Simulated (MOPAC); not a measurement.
# PM3 run of SiN3H6F (SMILES N[Si](N)(N)F), part 2 of 2

MOPAC 23.2.5. Earlier steps stand in the parts before.

## (3) The doublet cation: a geometry optimisation at PM3

Input file mol.mop:

```
PM3 GNORM=0.05 CYCLES=300 UHF DOUBLET CHARGE=1 DISP THREADS=1 AUX(PRECISION=6)
FH6N3Si

N     -1.545079 +1    -0.683352 +1     0.086556 +1
Si    -0.091953 +1     0.345415 +1    -0.020023 +1
N      0.930227 +1     0.088600 +1     1.418955 +1
N      0.827030 +1    -0.070146 +1    -1.491241 +1
F     -0.531845 +1     1.878841 +1    -0.086296 +1
H     -2.420440 +1    -0.225044 +1    -0.061605 +1
H     -1.531021 +1    -1.535106 +1    -0.435378 +1
H      0.813505 +1    -0.778165 +1     1.901924 +1
H      0.947623 +1     0.832973 +1     2.085233 +1
H      1.119606 +1     0.698479 +1    -2.058528 +1
H      1.593428 +1    -0.700811 +1    -1.376680 +1
```

Run with:

```console
$ mopac mol.mop
```

mol.out:

```text
MOPAC v23.2.5
PM3 CALCULATION RESULTS

 *  PM3        - The PM3 Hamiltonian to be used
 *  DOUBLET    - SPIN STATE DEFINED AS A DOUBLET
 *  UHF        - UNRESTRICTED HARTREE-FOCK CALCULATION
 *
 *
 *
 *                 CHARGE ON SYSTEM = +1
 *
 *
 *
 *  THREADS=1  - MULTI-THREADING NOT USED
 *  CYCLES=    - DO A MAXIMUM OF 300 STEPS
 *  GNORM      - EXIT WHEN GRADIENT NORM DROPS BELOW 0.050
 *  AUX        - OUTPUT AUXILIARY INFORMATION
 *  DISP       - PRINT DISPERSION AND HYDROGEN BOND ENERGIES
PM3 GNORM=0.05 CYCLES=300 UHF DOUBLET CHARGE=1 DISP THREADS=1 AUX(PRECISION=6)
 FH6N3Si

   ATOM   CHEMICAL          X               Y               Z
  NUMBER   SYMBOL      (ANGSTROMS)     (ANGSTROMS)     (ANGSTROMS)

     1       N         -1.54507900  *  -0.68335200  *   0.08655600  *
     2      Si         -0.09195300  *   0.34541500  *  -0.02002300  *
     3       N          0.93022700  *   0.08860000  *   1.41895500  *
     4       N          0.82703000  *  -0.07014600  *  -1.49124100  *
     5       F         -0.53184500  *   1.87884100  *  -0.08629600  *
     6       H         -2.42044000  *  -0.22504400  *  -0.06160500  *
     7       H         -1.53102100  *  -1.53510600  *  -0.43537800  *
     8       H          0.81350500  *  -0.77816500  *   1.90192400  *
     9       H          0.94762300  *   0.83297300  *   2.08523300  *
    10       H          1.11960600  *   0.69847900  *  -2.05852800  *
    11       H          1.59342800  *  -0.70081100  *  -1.37668000  *

          CARTESIAN COORDINATES

    NO.       ATOM           X           Y           Z

     1         N         -1.5451     -0.6834      0.0866
     2        Si         -0.0920      0.3454     -0.0200
     3         N          0.9302      0.0886      1.4190
     4         N          0.8270     -0.0701     -1.4912
     5         F         -0.5318      1.8788     -0.0863
     6         H         -2.4204     -0.2250     -0.0616
     7         H         -1.5310     -1.5351     -0.4354
     8         H          0.8135     -0.7782      1.9019
     9         H          0.9476      0.8330      2.0852
    10         H          1.1196      0.6985     -2.0585
    11         H          1.5934     -0.7008     -1.3767

           Empirical Formula: H6 N3 Si F  =    11 atoms

      MOLECULAR POINT GROUP   :   C3

 DOUBLET STATE CALCULATION

          UHF CALCULATION, NO. OF ALPHA ELECTRONS =   16
                           NO. OF BETA  ELECTRONS =   15

          Geometry optimization using EF

          DIAGONAL MATRIX USED AS START HESSIAN

 CYCLE:     1 TIME:   0.016 TIME LEFT:  2.00D  GRAD.:   114.895 HEAT:  42.20906
 CYCLE:     2 TIME:   0.000 TIME LEFT:  2.00D  GRAD.:   157.367 HEAT:  40.74910
 CYCLE:     3 TIME:   0.008 TIME LEFT:  2.00D  GRAD.:   155.672 HEAT:  37.97673
 CYCLE:     4 TIME:   0.000 TIME LEFT:  2.00D  GRAD.:   148.161 HEAT:  36.88408
 CYCLE:     5 TIME:   0.008 TIME LEFT:  2.00D  GRAD.:    72.950 HEAT:  31.23899
 CYCLE:     6 TIME:   0.008 TIME LEFT:  2.00D  GRAD.:    44.802 HEAT:  29.91847
 CYCLE:     7 TIME:   0.008 TIME LEFT:  2.00D  GRAD.:    49.594 HEAT:  29.76934
 CYCLE:     8 TIME:   0.000 TIME LEFT:  2.00D  GRAD.:    22.800 HEAT:  29.00809
 CYCLE:     9 TIME:   0.008 TIME LEFT:  2.00D  GRAD.:    16.880 HEAT:  28.83839
 CYCLE:    10 TIME:   0.000 TIME LEFT:  2.00D  GRAD.:    13.471 HEAT:  28.65101
 CYCLE:    11 TIME:   0.008 TIME LEFT:  2.00D  GRAD.:    17.089 HEAT:  28.42829
 CYCLE:    12 TIME:   0.000 TIME LEFT:  2.00D  GRAD.:    19.089 HEAT:  28.23758
 CYCLE:    13 TIME:   0.008 TIME LEFT:  2.00D  GRAD.:    14.704 HEAT:  28.00595
 CYCLE:    14 TIME:   0.008 TIME LEFT:  2.00D  GRAD.:    33.466 HEAT:  27.86594
 CYCLE:    15 TIME:   0.000 TIME LEFT:  2.00D  GRAD.:    24.868 HEAT:  27.42726
 CYCLE:    16 TIME:   0.008 TIME LEFT:  2.00D  GRAD.:    17.143 HEAT:  26.98607
 CYCLE:    17 TIME:   0.008 TIME LEFT:  2.00D  GRAD.:    18.469 HEAT:  26.71376
 CYCLE:    18 TIME:   0.008 TIME LEFT:  2.00D  GRAD.:    17.769 HEAT:  26.64891
 CYCLE:    19 TIME:   0.000 TIME LEFT:  2.00D  GRAD.:     6.448 HEAT:  26.49592
 CYCLE:    20 TIME:   0.008 TIME LEFT:  2.00D  GRAD.:     8.505 HEAT:  26.37241
 CYCLE:    21 TIME:   0.000 TIME LEFT:  2.00D  GRAD.:    15.949 HEAT:  26.19048
 CYCLE:    22 TIME:   0.008 TIME LEFT:  2.00D  GRAD.:    33.330 HEAT:  25.97328
 CYCLE:    23 TIME:   0.000 TIME LEFT:  2.00D  GRAD.:    23.560 HEAT:  25.76838
 CYCLE:    24 TIME:   0.008 TIME LEFT:  2.00D  GRAD.:     9.087 HEAT:  25.43571
 CYCLE:    25 TIME:   0.008 TIME LEFT:  2.00D  GRAD.:    16.082 HEAT:  25.43022
 CYCLE:    26 TIME:   0.000 TIME LEFT:  2.00D  GRAD.:     6.825 HEAT:  25.33216
 CYCLE:    27 TIME:   0.000 TIME LEFT:  2.00D  GRAD.:     4.272 HEAT:  25.29573
 CYCLE:    28 TIME:   0.008 TIME LEFT:  2.00D  GRAD.:     4.964 HEAT:  25.24075
 CYCLE:    29 TIME:   0.000 TIME LEFT:  2.00D  GRAD.:     4.869 HEAT:  25.20105
 CYCLE:    30 TIME:   0.008 TIME LEFT:  2.00D  GRAD.:     3.418 HEAT:  25.17404
 CYCLE:    31 TIME:   0.000 TIME LEFT:  2.00D  GRAD.:     3.191 HEAT:  25.14764
 CYCLE:    32 TIME:   0.008 TIME LEFT:  2.00D  GRAD.:     3.419 HEAT:  25.12200
 CYCLE:    33 TIME:   0.000 TIME LEFT:  2.00D  GRAD.:     3.550 HEAT:  25.09005
 CYCLE:    34 TIME:   0.008 TIME LEFT:  2.00D  GRAD.:     2.701 HEAT:  25.07162
 CYCLE:    35 TIME:   0.000 TIME LEFT:  2.00D  GRAD.:     1.795 HEAT:  25.05972
 CYCLE:    36 TIME:   0.008 TIME LEFT:  2.00D  GRAD.:     1.723 HEAT:  25.05235
 CYCLE:    37 TIME:   0.000 TIME LEFT:  2.00D  GRAD.:     1.395 HEAT:  25.04935
 CYCLE:    38 TIME:   0.008 TIME LEFT:  2.00D  GRAD.:     0.938 HEAT:  25.04694
 CYCLE:    39 TIME:   0.008 TIME LEFT:  2.00D  GRAD.:     0.842 HEAT:  25.04430
 CYCLE:    40 TIME:   0.000 TIME LEFT:  2.00D  GRAD.:     0.528 HEAT:  25.04359
 CYCLE:    41 TIME:   0.008 TIME LEFT:  2.00D  GRAD.:     0.555 HEAT:  25.04289
 CYCLE:    42 TIME:   0.000 TIME LEFT:  2.00D  GRAD.:     0.721 HEAT:  25.04230
 CYCLE:    43 TIME:   0.008 TIME LEFT:  2.00D  GRAD.:     0.699 HEAT:  25.04139
 CYCLE:    44 TIME:   0.000 TIME LEFT:  2.00D  GRAD.:     0.594 HEAT:  25.04053
 CYCLE:    45 TIME:   0.008 TIME LEFT:  2.00D  GRAD.:     0.668 HEAT:  25.03988
 CYCLE:    46 TIME:   0.000 TIME LEFT:  2.00D  GRAD.:     0.876 HEAT:  25.03921
 CYCLE:    47 TIME:   0.008 TIME LEFT:  2.00D  GRAD.:     1.013 HEAT:  25.03840
 CYCLE:    48 TIME:   0.000 TIME LEFT:  2.00D  GRAD.:     0.951 HEAT:  25.03721
 CYCLE:    49 TIME:   0.008 TIME LEFT:  2.00D  GRAD.:     0.499 HEAT:  25.03569
 CYCLE:    50 TIME:   0.000 TIME LEFT:  2.00D  GRAD.:     0.494 HEAT:  25.03486
 CYCLE:    51 TIME:   0.008 TIME LEFT:  2.00D  GRAD.:     0.489 HEAT:  25.03436
 CYCLE:    52 TIME:   0.000 TIME LEFT:  2.00D  GRAD.:     0.410 HEAT:  25.03403
 CYCLE:    53 TIME:   0.008 TIME LEFT:  2.00D  GRAD.:     0.374 HEAT:  25.03369
 CYCLE:    54 TIME:   0.000 TIME LEFT:  2.00D  GRAD.:     0.414 HEAT:  25.03338
 CYCLE:    55 TIME:   0.008 TIME LEFT:  2.00D  GRAD.:     0.438 HEAT:  25.03298
 CYCLE:    56 TIME:   0.000 TIME LEFT:  2.00D  GRAD.:     0.434 HEAT:  25.03256
 CYCLE:    57 TIME:   0.008 TIME LEFT:  2.00D  GRAD.:     0.488 HEAT:  25.03214
 CYCLE:    58 TIME:   0.000 TIME LEFT:  2.00D  GRAD.:     0.602 HEAT:  25.03168
 CYCLE:    59 TIME:   0.008 TIME LEFT:  2.00D  GRAD.:     0.632 HEAT:  25.03116
 CYCLE:    60 TIME:   0.000 TIME LEFT:  2.00D  GRAD.:     0.522 HEAT:  25.03065
 CYCLE:    61 TIME:   0.008 TIME LEFT:  2.00D  GRAD.:     0.384 HEAT:  25.03033
 CYCLE:    62 TIME:   0.000 TIME LEFT:  2.00D  GRAD.:     0.535 HEAT:  25.02994
 CYCLE:    63 TIME:   0.008 TIME LEFT:  2.00D  GRAD.:     0.393 HEAT:  25.02974
 CYCLE:    64 TIME:   0.000 TIME LEFT:  2.00D  GRAD.:     0.305 HEAT:  25.02955
 CYCLE:    65 TIME:   0.008 TIME LEFT:  2.00D  GRAD.:     0.367 HEAT:  25.02919
 CYCLE:    66 TIME:   0.000 TIME LEFT:  2.00D  GRAD.:     0.511 HEAT:  25.02820
 CYCLE:    67 TIME:   0.008 TIME LEFT:  2.00D  GRAD.:     0.322 HEAT:  25.02788
 CYCLE:    68 TIME:   0.000 TIME LEFT:  2.00D  GRAD.:     0.273 HEAT:  25.02763
 CYCLE:    69 TIME:   0.008 TIME LEFT:  2.00D  GRAD.:     0.329 HEAT:  25.02748
 CYCLE:    70 TIME:   0.000 TIME LEFT:  2.00D  GRAD.:     0.814 HEAT:  25.02684
 CYCLE:    71 TIME:   0.008 TIME LEFT:  2.00D  GRAD.:     0.689 HEAT:  25.02625
 CYCLE:    72 TIME:   0.000 TIME LEFT:  2.00D  GRAD.:     0.910 HEAT:  25.02559
 CYCLE:    73 TIME:   0.008 TIME LEFT:  2.00D  GRAD.:     0.254 HEAT:  25.02424
 CYCLE:    74 TIME:   0.000 TIME LEFT:  2.00D  GRAD.:     0.308 HEAT:  25.02416
 CYCLE:    75 TIME:   0.008 TIME LEFT:  2.00D  GRAD.:     0.269 HEAT:  25.02407
 CYCLE:    76 TIME:   0.000 TIME LEFT:  2.00D  GRAD.:     0.282 HEAT:  25.02391
 CYCLE:    77 TIME:   0.008 TIME LEFT:  2.00D  GRAD.:     0.259 HEAT:  25.02374
 CYCLE:    78 TIME:   0.000 TIME LEFT:  2.00D  GRAD.:     0.197 HEAT:  25.02348
 CYCLE:    79 TIME:   0.008 TIME LEFT:  2.00D  GRAD.:     0.389 HEAT:  25.02335
 CYCLE:    80 TIME:   0.000 TIME LEFT:  2.00D  GRAD.:     0.392 HEAT:  25.02319
 CYCLE:    81 TIME:   0.008 TIME LEFT:  2.00D  GRAD.:     0.384 HEAT:  25.02304
 CYCLE:    82 TIME:   0.008 TIME LEFT:  2.00D  GRAD.:     0.432 HEAT:  25.02317
 CYCLE:    83 TIME:   0.000 TIME LEFT:  2.00D  GRAD.:     0.036 HEAT:  25.02297

     GRADIENT =  0.03623 IS LESS THAN CUTOFF =  0.05000

 -------------------------------------------------------------------------------
 PM3 GNORM=0.05 CYCLES=300 UHF DOUBLET CHARGE=1 DISP THREADS=1 AUX(PRECISION=6)
 FH6N3Si

     GEOMETRY OPTIMISED USING EIGENVECTOR FOLLOWING (EF).
     SCF FIELD WAS ACHIEVED

                              PM3 CALCULATION

          FINAL HEAT OF FORMATION =         25.02297 KCAL/MOL =     104.69609 KJ/MOL

          TOTAL ENERGY            =     -25119.33568 KCAL/MOL = ELECTRONIC ENERGY + CORE-CORE REPULSION
          ENERGY OF ATOMS         =      25144.35865 KCAL/MOL
                              SUM =         25.02297 KCAL/MOL
          DISPERSION ENERGY       =          0.00000 KCAL/MOL
                              SUM =         25.02297 KCAL/MOL = FINAL HEAT OF FORMATION

          TOTAL ENERGY            =      -1089.27749 EV
          ELECTRONIC ENERGY       =      -3341.65900 EV
          CORE-CORE REPULSION     =       2252.38151 EV
          COSMO AREA              =        119.05 SQUARE ANGSTROMS
          COSMO VOLUME            =        106.64 CUBIC ANGSTROMS

          GRADIENT NORM           =          0.03623          =       0.01092 PER ATOM
          IONIZATION POTENTIAL    =         13.595356 EV
          ALPHA SOMO LUMO (EV)    =        -13.613 -4.931
          BETA  SOMO LUMO (EV)    =        -13.595 -6.456
          NO. OF ALPHA ELECTRONS  =         16
          NO. OF BETA  ELECTRONS  =         15
          MOLECULAR WEIGHT        =         95.1514         POINT GROUP:  Cs

          MOLECULAR DIMENSIONS (Angstroms)

            Atom       Atom       Distance
            H     9    H     6     4.57201
            H    10    H     7     4.02907
            H    11    F     5     3.55808

          SCF CALCULATIONS        =         89

          WALL-CLOCK TIME         =      0.383 SECONDS
          COMPUTATION TIME        =      0.275 SECONDS

   ATOM   CHEMICAL          X               Y               Z
  NUMBER   SYMBOL      (ANGSTROMS)     (ANGSTROMS)     (ANGSTROMS)

     1       N         -1.50771145  *  -0.72920881  *  -0.19047181  *
     2      Si         -0.18340224  *   0.37615396  *   0.10888113  *
     3       N          0.96413589  *   0.04336742  *   1.38859579  *
     4       N          0.87795730  *   0.03026490  *  -1.38425518  *
     5       F         -0.52600864  *   1.89867922  *  -0.10035727  *
     6       H         -2.39612195  *  -0.35995890  *  -0.45875271  *
     7       H         -1.62355582  *  -1.52946095  *   0.39531488  *
     8       H          0.83730727  *  -0.76076405  *   1.96674377  *
     9       H          1.32907263  *   0.80464584  *   1.92239770  *
    10       H          1.10374642  *   0.71071793  *  -2.06624841  *
    11       H          1.27409434  *  -0.85599649  *  -1.57682851  *

                             CARTESIAN COORDINATES

   1    N       -1.507711453    -0.729208808    -0.190471809
   2   Si       -0.183402237     0.376153962     0.108881126
   3    N        0.964135890     0.043367419     1.388595787
   4    N        0.877957303     0.030264901    -1.384255182
   5    F       -0.526008636     1.898679215    -0.100357273
   6    H       -2.396121946    -0.359958896    -0.458752707
   7    H       -1.623555819    -1.529460953     0.395314881
   8    H        0.837307266    -0.760764049     1.966743769
   9    H        1.329072633     0.804645837     1.922397700
  10    H        1.103746416     0.710717933    -2.066248406
  11    H        1.274094341    -0.855996490    -1.576828514

           Empirical Formula: H6 N3 Si F  =    11 atoms

      MOLECULAR POINT GROUP   :   Cs

          ALPHA EIGENVALUES
 -34.24849 -32.60949 -32.50210 -26.41290 -22.40432 -21.74674 -21.02409 -20.89368
 -20.09314 -19.40240 -19.33498 -18.27071 -17.81086 -17.11878 -14.60924 -13.61337
  -4.93146  -3.94048  -3.30147  -2.92708  -2.30040  -1.27337   0.06903   0.37953
   1.21603   1.32450

           BETA EIGENVALUES
 -33.70700 -32.48221 -32.43057 -26.40859 -22.19332 -21.61683 -20.98112 -20.89078
 -20.06099 -19.32443 -19.27365 -17.61377 -17.51797 -14.55821 -13.59536  -6.45559
  -4.67831  -3.84413  -3.07200  -2.96005  -2.03469  -1.06462   0.08039   0.39118
   1.22393   1.32854

              NET ATOMIC CHARGES AND DIPOLE CONTRIBUTIONS

  ATOM NO.   TYPE          CHARGE      No. of ELECS.   s-Pop       p-Pop
    1          N          -0.251324        5.2513     1.39797     3.85335
    2         Si           0.986020        3.0140     0.92640     2.08757
    3          N          -0.251067        5.2511     1.39802     3.85305
    4          N           0.283893        4.7161     1.38898     3.32712
    5          F          -0.267249        7.2672     1.59890     5.66835
    6          H           0.087154        0.9128     0.91285
    7          H           0.081956        0.9180     0.91804
    8          H           0.081928        0.9181     0.91807
    9          H           0.087172        0.9128     0.91283
   10          H           0.079566        0.9204     0.92043
   11          H           0.081952        0.9180     0.91805
 DIPOLE           X         Y         Z       TOTAL
 POINT-CHG.     2.330    -2.356    -2.491     4.146
 HYBRID        -0.363     0.069     0.530     0.646
 SUM            1.967    -2.287    -1.961     3.598

          ATOMIC ORBITAL ELECTRON POPULATIONS

     Atom    s        px        py        pz
    1  N   1.39797   1.12162   1.17752   1.55421
    2 Si   0.92640   0.71401   0.65866   0.71490
    3  N   1.39802   1.50151   1.09608   1.25546
    4  N   1.38898   1.08875   1.06391   1.17446
    5  F   1.59890   1.94170   1.78230   1.94435
    6  H   0.91285
    7  H   0.91804
    8  H   0.91807
    9  H   0.91283
   10  H   0.92043
   11  H   0.91805

                    (SZ)    =    0.500000
                    (S**2)  =    0.755059

          ATOMIC ORBITAL SPIN POPULATIONS

    Atom   Total    s     px     py     pz
         Atomic
    1  N  0.0177  0.000  0.002  0.012  0.003
    2 Si -0.0437 -0.010 -0.015 -0.003 -0.016
    3  N  0.0179  0.001  0.017  0.002 -0.002
    4  N  1.0696  0.033  0.659  0.091  0.287
    5  F -0.0034 -0.000 -0.001 -0.001 -0.001
    6  H -0.0003 -0.000
    7  H  0.0002  0.000
    8  H  0.0002  0.000
    9  H -0.0003 -0.000
   10  H -0.0290 -0.029
   11  H -0.0290 -0.029

 *                    *
 * JOB ENDED NORMALLY *
 *                    *

 TOTAL JOB TIME:             0.38 SECONDS

 == MOPAC DONE ==
```

Wall time 0.4 s (1 thread of Arm Neoverse N1, shared host).

Step by step:

```tsv
step	energy from the first frame kept (eV)	largest force (eV/Å)
0	0.0000	3.5944
4	-0.4757	1.8886
8	-0.5798	0.3035
12	-0.6159	0.2793
16	-0.6719	0.5531
20	-0.6946	0.4468
24	-0.7276	0.5192
28	-0.7375	0.1221
32	-0.7423	0.0796
36	-0.7441	0.0286
40	-0.7444	0.0115
44	-0.7445	0.0167
48	-0.7447	0.0109
52	-0.7448	0.0101
56	-0.7449	0.0122
60	-0.7449	0.0075
64	-0.7450	0.0079
68	-0.7451	0.0073
72	-0.7452	0.0051
76	-0.7452	0.0053
80	-0.7453	0.0093
82	-0.7453	0.0008
```

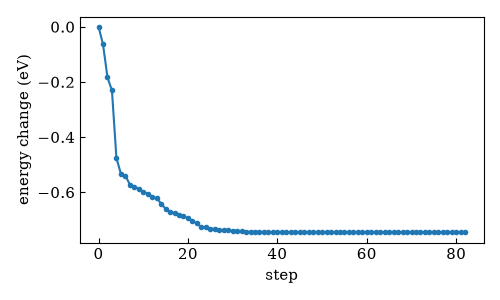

Energy along the run.

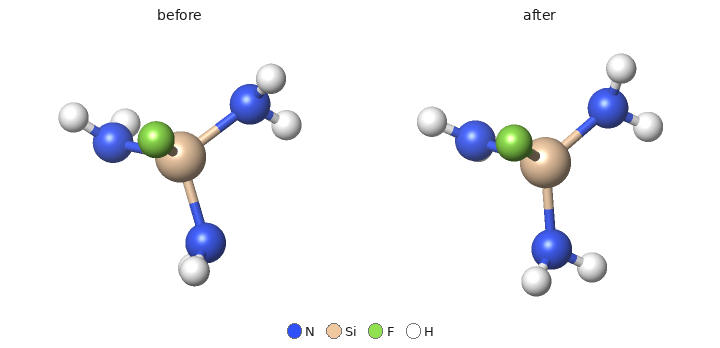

Before and after, at one scale.

After the run. Bond lengths: N1–Si2 1.751 Å, Si2–N3 1.751 Å, Si2–N4 1.864 Å, Si2–F5 1.575 Å, N1–H6 0.999 Å, N1–H7 0.998 Å, N3–H8 0.998 Å, N3–H9 0.999 Å, N4–H10 0.990 Å, N4–H11 0.990 Å. Some angles: N1–Si2–N3 120.0°, N1–Si2–N4 100.2°, N1–Si2–F5 115.0°, N3–Si2–N4 100.2°, N3–Si2–F5 115.1°, N4–Si2–F5 101.4°, Si2–N1–H6 119.0°, Si2–N1–H7 119.6°, Si2–N3–H8 119.5°, Si2–N3–H9 119.0°.

## (4) What came out

The summary covers parts 1 to 2.

At PM3:

| quantity | value |
| --- | --- |
| run 1, PM3: total energy at the end | -40.31131 Eh |
| run 1, PM3: dipole moment | 0.44 D |
| run 1, PM3: HOMO energy | -9.12 eV |
| run 1, PM3: LUMO energy | 0.85 eV |
| run 1, PM3: HOMO–LUMO gap | 9.97 eV |
| run 1, PM3: heat of formation | -151.4 kcal/mol |
| doublet cation: total energy at the end | -40.03021 Eh |
| doublet cation: HOMO energy (over α and β) | -13.60 eV |
| doublet cation: LUMO energy (over α and β) | -6.46 eV |
| doublet cation: heat of formation | 25.0 kcal/mol |
| doublet cation: ⟨S²⟩ | 0.755 |
| adiabatic ionisation energy (to the doublet cation, no zero-point term) | 7.649 eV |

In words: The adiabatic ionisation energy (to the doublet cation, no zero-point term) is 7.65 eV (176 kcal/mol). The optimisation (run 1, PM3) took 131 steps and changed the energy by -0.414 eV. Mulliken charges (run 1, PM3) run from -0.39 on N3 to +0.98 on Si2. The optimisation (doublet cation) took 82 steps and changed the energy by -0.745 eV.
